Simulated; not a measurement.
# Molecular dynamics, with input and output: BH₃ClOF (part 1 of 3)

BH₃ClOF, computed with RKS PBE/def2-SVP.

It belongs to a series of runs on one base structure; here: dynamics from the highest image of the converged band. Figures and captions count atoms from 1; the log counts them from 0 in places.

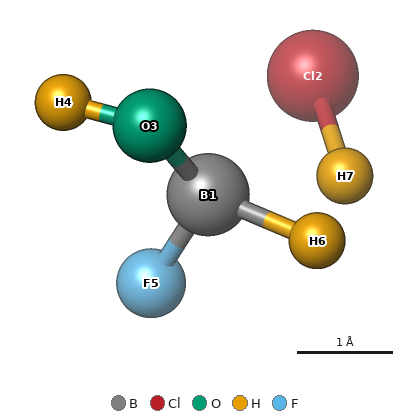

**Figure 1.** The starting structure (ball-and-stick view, seen at a tilt; atoms are numbered from 1 in the order of the input).

The input
```yaml
crystal:
  periodic: [false, false, false]
  atoms:
    - { symbol: B, position_ang: [0.068929, 0.242312, 0.041353] }
    - { symbol: Cl, position_ang: [0.080013, -0.055967, 2.169874] }
    - { symbol: O, position_ang: [1.276047, -0.056517, -0.521835] }
    - { symbol: H, position_ang: [1.316418, -0.982953, -0.820953] }
    - { symbol: F, position_ang: [-1.119335, -0.218577, -0.389979] }
    - { symbol: H, position_ang: [0.031719, 1.587129, 0.199567] }
    - { symbol: H, position_ang: [0.071409, 1.202874, 1.143374] }
basis:
  gaussian: { orbitals: def2-SVP }
hamiltonian:
  xc: pbe
md:
  timestep: 0.5
  n_steps: 200
  ensemble: nve
  temperature: 300.0
  initial_velocities: maxwell_boltzmann
  seed: 11636
```

Machine: 1 thread of Arm Neoverse V1, 24 GiB of memory available, shared host.

Command:
```bash
dft run input.yaml --threads 1 --pin off --max-ram 2048MiB --backend cpu --events-out ev --progress --plain --runs-dir out
```

Output
```
Engine: dft, aarch64-unknown-linux-gnu
Functional definition: PBE
  parameter kappa = 0.804
  parameter beta = 0.06672455060314922
  exchange = pbe_x(kappa = kappa, mu = beta*pi^2/3)
  correlation = pbe_c(beta = beta)
814 factors; their error is unknown
mean field evaluation 1: about -17989.5730 eV, gradient 5.4e1 eV
mean field evaluation 2: about -17970.5313 eV, gradient 1.1e2 eV
mean field evaluation 4: about -17994.4922 eV, gradient 7.1e0 eV
mean field evaluation 8: about -17994.5342 eV, gradient 1.3e-1 eV
mean field evaluation 16: about -17994.5342 eV, gradient 5.5e-5 eV
mean field -17994.53422941 eV, -661.2869357975 hartree, gradient 5.5e-5 eV, S^2 0.000000; 0 other end points of the search recorded, 0 dependent functions left out
the calculation of the forces begins
reference -17994.53425503 eV, -661.2869367390 hartree; 21, 21 occupied and 54, 54 virtual orbitals, 814 factors
md step     0: t =     0.00 fs  T =   300.0 K  F+E_penalty+E_count = -17994.53422941 eV  E_kin = 0.193890 eV  conserved = -17994.34033941 eV  (25 SCF iters)
these checks for a lower state are left out or cut short: starts, cluster_reference, orbital_swaps, neighbouring_geometries, increment
814 factors; their error is unknown
mean field -17994.53276433 eV, -661.2868819569 hartree, gradient 7.1e-6 eV, S^2 0.000000; 0 other end points of the search recorded, 0 dependent functions left out
the calculation of the forces begins
reference -17994.53278995 eV, -661.2868828981 hartree; 21, 21 occupied and 54, 54 virtual orbitals, 814 factors
md step     1: t =     0.50 fs  T =   297.7 K  F+E_penalty+E_count = -17994.53276433 eV  E_kin = 0.192433 eV  conserved = -17994.34033154 eV  (30 SCF iters)
[... from here on the SCF iterations and repeated set-up lines of each step are left out, up to the last step ...]
md step     2: t =     1.00 fs  T =   290.5 K  F+E_penalty+E_count = -17994.52804911 eV  E_kin = 0.187759 eV  conserved = -17994.34029028 eV  (30 SCF iters)
md step     3: t =     1.50 fs  T =   279.4 K  F+E_penalty+E_count = -17994.52076752 eV  E_kin = 0.180546 eV  conserved = -17994.34022116 eV  (28 SCF iters)
md step     4: t =     2.00 fs  T =   266.0 K  F+E_penalty+E_count = -17994.51203305 eV  E_kin = 0.171896 eV  conserved = -17994.34013704 eV  (29 SCF iters)
md step     5: t =     2.50 fs  T =   252.4 K  F+E_penalty+E_count = -17994.50319036 eV  E_kin = 0.163136 eV  conserved = -17994.34005397 eV  (29 SCF iters)
md step     6: t =     3.00 fs  T =   240.7 K  F+E_penalty+E_count = -17994.49555977 eV  E_kin = 0.155572 eV  conserved = -17994.33998818 eV  (29 SCF iters)
md step     7: t =     3.50 fs  T =   232.4 K  F+E_penalty+E_count = -17994.49018386 eV  E_kin = 0.150232 eV  conserved = -17994.33995154 eV  (27 SCF iters)
md step     8: t =     4.00 fs  T =   228.5 K  F+E_penalty+E_count = -17994.48764223 eV  E_kin = 0.147694 eV  conserved = -17994.33994868 eV  (28 SCF iters)
md step     9: t =     4.50 fs  T =   229.0 K  F+E_penalty+E_count = -17994.48797880 eV  E_kin = 0.148002 eV  conserved = -17994.33997636 eV  (27 SCF iters)
md step    10: t =     5.00 fs  T =   233.2 K  F+E_penalty+E_count = -17994.49075189 eV  E_kin = 0.150727 eV  conserved = -17994.34002516 eV  (28 SCF iters)
md step    11: t =     5.50 fs  T =   240.0 K  F+E_penalty+E_count = -17994.49518130 eV  E_kin = 0.155099 eV  conserved = -17994.34008276 eV  (28 SCF iters)
md step    12: t =     6.00 fs  T =   247.9 K  F+E_penalty+E_count = -17994.50034289 eV  E_kin = 0.160205 eV  conserved = -17994.34013756 eV  (28 SCF iters)
md step    13: t =     6.50 fs  T =   255.6 K  F+E_penalty+E_count = -17994.50535570 eV  E_kin = 0.165175 eV  conserved = -17994.34018067 eV  (29 SCF iters)
md step    14: t =     7.00 fs  T =   262.0 K  F+E_penalty+E_count = -17994.50952534 eV  E_kin = 0.169318 eV  conserved = -17994.34020737 eV  (28 SCF iters)
md step    15: t =     7.50 fs  T =   266.5 K  F+E_penalty+E_count = -17994.51242793 eV  E_kin = 0.172212 eV  conserved = -17994.34021577 eV  (29 SCF iters)
md step    16: t =     8.00 fs  T =   268.8 K  F+E_penalty+E_count = -17994.51394654 eV  E_kin = 0.173740 eV  conserved = -17994.34020615 eV  (30 SCF iters)
md step    17: t =     8.50 fs  T =   269.4 K  F+E_penalty+E_count = -17994.51427483 eV  E_kin = 0.174096 eV  conserved = -17994.34017909 eV  (26 SCF iters)
md step    18: t =     9.00 fs  T =   268.9 K  F+E_penalty+E_count = -17994.51390360 eV  E_kin = 0.173767 eV  conserved = -17994.34013652 eV  (30 SCF iters)
md step    19: t =     9.50 fs  T =   268.5 K  F+E_penalty+E_count = -17994.51358566 eV  E_kin = 0.173504 eV  conserved = -17994.34008196 eV  (30 SCF iters)
md step    20: t =    10.00 fs  T =   269.6 K  F+E_penalty+E_count = -17994.51426999 eV  E_kin = 0.174248 eV  conserved = -17994.34002161 eV  (30 SCF iters)
md step    21: t =    10.50 fs  T =   273.9 K  F+E_penalty+E_count = -17994.51699284 eV  E_kin = 0.177028 eV  conserved = -17994.33996466 eV  (30 SCF iters)
md step    22: t =    11.00 fs  T =   282.8 K  F+E_penalty+E_count = -17994.52272303 eV  E_kin = 0.182800 eV  conserved = -17994.33992260 eV  (30 SCF iters)
md step    23: t =    11.50 fs  T =   297.5 K  F+E_penalty+E_count = -17994.53217511 eV  E_kin = 0.192268 eV  conserved = -17994.33990721 eV  (29 SCF iters)
md step    24: t =    12.00 fs  T =   318.3 K  F+E_penalty+E_count = -17994.54562389 eV  E_kin = 0.205696 eV  conserved = -17994.33992747 eV  (29 SCF iters)
md step    25: t =    12.50 fs  T =   344.7 K  F+E_penalty+E_count = -17994.56276944 eV  E_kin = 0.222783 eV  conserved = -17994.33998596 eV  (30 SCF iters)
md step    26: t =    13.00 fs  T =   375.4 K  F+E_penalty+E_count = -17994.58270652 eV  E_kin = 0.242630 eV  conserved = -17994.34007654 eV  (30 SCF iters)
md step    27: t =    13.50 fs  T =   408.2 K  F+E_penalty+E_count = -17994.60403434 eV  E_kin = 0.263851 eV  conserved = -17994.34018315 eV  (30 SCF iters)
md step    28: t =    14.00 fs  T =   440.7 K  F+E_penalty+E_count = -17994.62511194 eV  E_kin = 0.284828 eV  conserved = -17994.34028354 eV  (30 SCF iters)
md step    29: t =    14.50 fs  T =   470.5 K  F+E_penalty+E_count = -17994.64441172 eV  E_kin = 0.304058 eV  conserved = -17994.34035396 eV  (30 SCF iters)
md step    30: t =    15.00 fs  T =   495.9 K  F+E_penalty+E_count = -17994.66088994 eV  E_kin = 0.320514 eV  conserved = -17994.34037563 eV  (30 SCF iters)
md step    31: t =    15.50 fs  T =   516.7 K  F+E_penalty+E_count = -17994.67427318 eV  E_kin = 0.333933 eV  conserved = -17994.34034063 eV  (30 SCF iters)
md step    32: t =    16.00 fs  T =   533.7 K  F+E_penalty+E_count = -17994.68517077 eV  E_kin = 0.344915 eV  conserved = -17994.34025594 eV  (30 SCF iters)
md step    33: t =    16.50 fs  T =   549.0 K  F+E_penalty+E_count = -17994.69495995 eV  E_kin = 0.354818 eV  conserved = -17994.34014242 eV  (29 SCF iters)
md step    34: t =    17.00 fs  T =   565.4 K  F+E_penalty+E_count = -17994.70545407 eV  E_kin = 0.365424 eV  conserved = -17994.34003053 eV  (29 SCF iters)
md step    35: t =    17.50 fs  T =   585.6 K  F+E_penalty+E_count = -17994.71842742 eV  E_kin = 0.378476 eV  conserved = -17994.33995168 eV  (26 SCF iters)
md step    36: t =    18.00 fs  T =   611.5 K  F+E_penalty+E_count = -17994.73512999 eV  E_kin = 0.395202 eV  conserved = -17994.33992826 eV  (28 SCF iters)
md step    37: t =    18.50 fs  T =   643.6 K  F+E_penalty+E_count = -17994.75594060 eV  E_kin = 0.415973 eV  conserved = -17994.33996719 eV  (28 SCF iters)
md step    38: t =    19.00 fs  T =   681.1 K  F+E_penalty+E_count = -17994.78026282 eV  E_kin = 0.440205 eV  conserved = -17994.34005795 eV  (27 SCF iters)
md step    39: t =    19.50 fs  T =   721.8 K  F+E_penalty+E_count = -17994.80668424 eV  E_kin = 0.466506 eV  conserved = -17994.34017776 eV  (27 SCF iters)
md step    40: t =    20.00 fs  T =   762.8 K  F+E_penalty+E_count = -17994.83332551 eV  E_kin = 0.493025 eV  conserved = -17994.34030016 eV  (27 SCF iters)
md step    41: t =    20.50 fs  T =   801.3 K  F+E_penalty+E_count = -17994.85825821 eV  E_kin = 0.517857 eV  conserved = -17994.34040120 eV  (27 SCF iters)
md step    42: t =    21.00 fs  T =   834.6 K  F+E_penalty+E_count = -17994.87988663 eV  E_kin = 0.539424 eV  conserved = -17994.34046296 eV  (27 SCF iters)
md step    43: t =    21.50 fs  T =   861.5 K  F+E_penalty+E_count = -17994.89723460 eV  E_kin = 0.556760 eV  conserved = -17994.34047510 eV  (27 SCF iters)
md step    44: t =    22.00 fs  T =   881.5 K  F+E_penalty+E_count = -17994.91011744 eV  E_kin = 0.569683 eV  conserved = -17994.34043410 eV  (27 SCF iters)
md step    45: t =    22.50 fs  T =   895.6 K  F+E_penalty+E_count = -17994.91919513 eV  E_kin = 0.578850 eV  conserved = -17994.34034516 eV  (27 SCF iters)
md step    46: t =    23.00 fs  T =   906.2 K  F+E_penalty+E_count = -17994.92588246 eV  E_kin = 0.585658 eV  conserved = -17994.34022424 eV  (26 SCF iters)
md step    47: t =    23.50 fs  T =   916.0 K  F+E_penalty+E_count = -17994.93208636 eV  E_kin = 0.591987 eV  conserved = -17994.34009886 eV  (26 SCF iters)
md step    48: t =    24.00 fs  T =   928.0 K  F+E_penalty+E_count = -17994.93976922 eV  E_kin = 0.599766 eV  conserved = -17994.34000347 eV  (26 SCF iters)
md step    49: t =    24.50 fs  T =   944.5 K  F+E_penalty+E_count = -17994.95041456 eV  E_kin = 0.610446 eV  conserved = -17994.33996906 eV  (26 SCF iters)
md step    50: t =    25.00 fs  T =   966.3 K  F+E_penalty+E_count = -17994.96455427 eV  E_kin = 0.624543 eV  conserved = -17994.34001106 eV  (26 SCF iters)
md step    51: t =    25.50 fs  T =   992.4 K  F+E_penalty+E_count = -17994.98153969 eV  E_kin = 0.641418 eV  conserved = -17994.34012189 eV  (26 SCF iters)
md step    52: t =    26.00 fs  T =  1020.3 K  F+E_penalty+E_count = -17994.99966595 eV  E_kin = 0.659393 eV  conserved = -17994.34027294 eV  (26 SCF iters)
md step    53: t =    26.50 fs  T =  1046.3 K  F+E_penalty+E_count = -17995.01661859 eV  E_kin = 0.676194 eV  conserved = -17994.34042460 eV  (27 SCF iters)
md step    54: t =    27.00 fs  T =  1066.9 K  F+E_penalty+E_count = -17995.03009095 eV  E_kin = 0.689552 eV  conserved = -17994.34053914 eV  (26 SCF iters)
md step    55: t =    27.50 fs  T =  1079.7 K  F+E_penalty+E_count = -17995.03838052 eV  E_kin = 0.697792 eV  conserved = -17994.34058874 eV  (25 SCF iters)
md step    56: t =    28.00 fs  T =  1083.5 K  F+E_penalty+E_count = -17995.04082212 eV  E_kin = 0.700261 eV  conserved = -17994.34056076 eV  (26 SCF iters)
md step    57: t =    28.50 fs  T =  1079.3 K  F+E_penalty+E_count = -17995.03798192 eV  E_kin = 0.697523 eV  conserved = -17994.34045890 eV  (26 SCF iters)
md step    58: t =    29.00 fs  T =  1069.6 K  F+E_penalty+E_count = -17995.03159053 eV  E_kin = 0.691288 eV  conserved = -17994.34030225 eV  (26 SCF iters)
md step    59: t =    29.50 fs  T =  1058.5 K  F+E_penalty+E_count = -17995.02422104 eV  E_kin = 0.684096 eV  conserved = -17994.34012489 eV  (27 SCF iters)
md step    60: t =    30.00 fs  T =  1050.2 K  F+E_penalty+E_count = -17995.01873765 eV  E_kin = 0.678767 eV  conserved = -17994.33997017 eV  (27 SCF iters)
md step    61: t =    30.50 fs  T =  1048.6 K  F+E_penalty+E_count = -17995.01760562 eV  E_kin = 0.677725 eV  conserved = -17994.33988073 eV  (27 SCF iters)
md step    62: t =    31.00 fs  T =  1055.8 K  F+E_penalty+E_count = -17995.02223036 eV  E_kin = 0.682347 eV  conserved = -17994.33988342 eV  (27 SCF iters)
md step    63: t =    31.50 fs  T =  1071.6 K  F+E_penalty+E_count = -17995.03254842 eV  E_kin = 0.692570 eV  conserved = -17994.33997800 eV  (27 SCF iters)
md step    64: t =    32.00 fs  T =  1093.8 K  F+E_penalty+E_count = -17995.04704073 eV  E_kin = 0.706906 eV  conserved = -17994.34013500 eV  (26 SCF iters)
md step    65: t =    32.50 fs  T =  1118.5 K  F+E_penalty+E_count = -17995.06319132 eV  E_kin = 0.722885 eV  conserved = -17994.34030642 eV  (26 SCF iters)
md step    66: t =    33.00 fs  T =  1141.6 K  F+E_penalty+E_count = -17995.07823548 eV  E_kin = 0.737793 eV  conserved = -17994.34044237 eV  (26 SCF iters)
md step    67: t =    33.50 fs  T =  1159.6 K  F+E_penalty+E_count = -17995.08994360 eV  E_kin = 0.749437 eV  conserved = -17994.34050650 eV  (26 SCF iters)
md step    68: t =    34.00 fs  T =  1170.8 K  F+E_penalty+E_count = -17995.09720102 eV  E_kin = 0.756716 eV  conserved = -17994.34048499 eV  (26 SCF iters)
md step    69: t =    34.50 fs  T =  1175.7 K  F+E_penalty+E_count = -17995.10023857 eV  E_kin = 0.759850 eV  conserved = -17994.34038868 eV  (26 SCF iters)
md step    70: t =    35.00 fs  T =  1176.3 K  F+E_penalty+E_count = -17995.10047829 eV  E_kin = 0.760230 eV  conserved = -17994.34024851 eV  (26 SCF iters)
md step    71: t =    35.50 fs  T =  1175.9 K  F+E_penalty+E_count = -17995.10006032 eV  E_kin = 0.759954 eV  conserved = -17994.34010640 eV  (26 SCF iters)
md step    72: t =    36.00 fs  T =  1177.8 K  F+E_penalty+E_count = -17995.10119783 eV  E_kin = 0.761196 eV  conserved = -17994.34000186 eV  (26 SCF iters)
md step    73: t =    36.50 fs  T =  1184.6 K  F+E_penalty+E_count = -17995.10556454 eV  E_kin = 0.765605 eV  conserved = -17994.33995914 eV  (26 SCF iters)
md step    74: t =    37.00 fs  T =  1197.5 K  F+E_penalty+E_count = -17995.11390794 eV  E_kin = 0.773927 eV  conserved = -17994.33998112 eV  (26 SCF iters)
md step    75: t =    37.50 fs  T =  1216.1 K  F+E_penalty+E_count = -17995.12598726 eV  E_kin = 0.785935 eV  conserved = -17994.34005206 eV  (25 SCF iters)
md step    76: t =    38.00 fs  T =  1238.8 K  F+E_penalty+E_count = -17995.14079516 eV  E_kin = 0.800648 eV  conserved = -17994.34014691 eV  (26 SCF iters)
md step    77: t =    38.50 fs  T =  1263.6 K  F+E_penalty+E_count = -17995.15692147 eV  E_kin = 0.816678 eV  conserved = -17994.34024336 eV  (26 SCF iters)
md step    78: t =    39.00 fs  T =  1288.2 K  F+E_penalty+E_count = -17995.17289780 eV  E_kin = 0.832571 eV  conserved = -17994.34032651 eV  (26 SCF iters)
md step    79: t =    39.50 fs  T =  1310.6 K  F+E_penalty+E_count = -17995.18743791 eV  E_kin = 0.847050 eV  conserved = -17994.34038830 eV  (26 SCF iters)
md step    80: t =    40.00 fs  T =  1329.3 K  F+E_penalty+E_count = -17995.19957288 eV  E_kin = 0.859148 eV  conserved = -17994.34042452 eV  (26 SCF iters)
md step    81: t =    40.50 fs  T =  1343.5 K  F+E_penalty+E_count = -17995.20872757 eV  E_kin = 0.868296 eV  conserved = -17994.34043112 eV  (26 SCF iters)
md step    82: t =    41.00 fs  T =  1352.9 K  F+E_penalty+E_count = -17995.21478311 eV  E_kin = 0.874378 eV  conserved = -17994.34040488 eV  (26 SCF iters)
md step    83: t =    41.50 fs  T =  1358.2 K  F+E_penalty+E_count = -17995.21812260 eV  E_kin = 0.877776 eV  conserved = -17994.34034640 eV  (26 SCF iters)
md step    84: t =    42.00 fs  T =  1360.6 K  F+E_penalty+E_count = -17995.21961230 eV  E_kin = 0.879347 eV  conserved = -17994.34026498 eV  (26 SCF iters)
md step    85: t =    42.50 fs  T =  1362.0 K  F+E_penalty+E_count = -17995.22044924 eV  E_kin = 0.880268 eV  conserved = -17994.34018137 eV  (26 SCF iters)
md step    86: t =    43.00 fs  T =  1364.3 K  F+E_penalty+E_count = -17995.22184237 eV  E_kin = 0.881718 eV  conserved = -17994.34012420 eV  (27 SCF iters)
md step    87: t =    43.50 fs  T =  1368.5 K  F+E_penalty+E_count = -17995.22458554 eV  E_kin = 0.884466 eV  conserved = -17994.34011910 eV  (26 SCF iters)
md step    88: t =    44.00 fs  T =  1374.8 K  F+E_penalty+E_count = -17995.22868455 eV  E_kin = 0.888509 eV  conserved = -17994.34017541 eV  (26 SCF iters)
md step    89: t =    44.50 fs  T =  1381.6 K  F+E_penalty+E_count = -17995.23323648 eV  E_kin = 0.892959 eV  conserved = -17994.34027707 eV  (26 SCF iters)
md step    90: t =    45.00 fs  T =  1386.8 K  F+E_penalty+E_count = -17995.23668217 eV  E_kin = 0.896296 eV  conserved = -17994.34038656 eV  (27 SCF iters)
md step    91: t =    45.50 fs  T =  1387.8 K  F+E_penalty+E_count = -17995.23737221 eV  E_kin = 0.896912 eV  conserved = -17994.34046055 eV  (27 SCF iters)
```

The PBE/def2-SVP dynamics run behind this (7 atoms in its input) took 5.8 min of wall time on one thread of Arm Neoverse V1. The machine was shared, so the time is rough. The program was a development build.
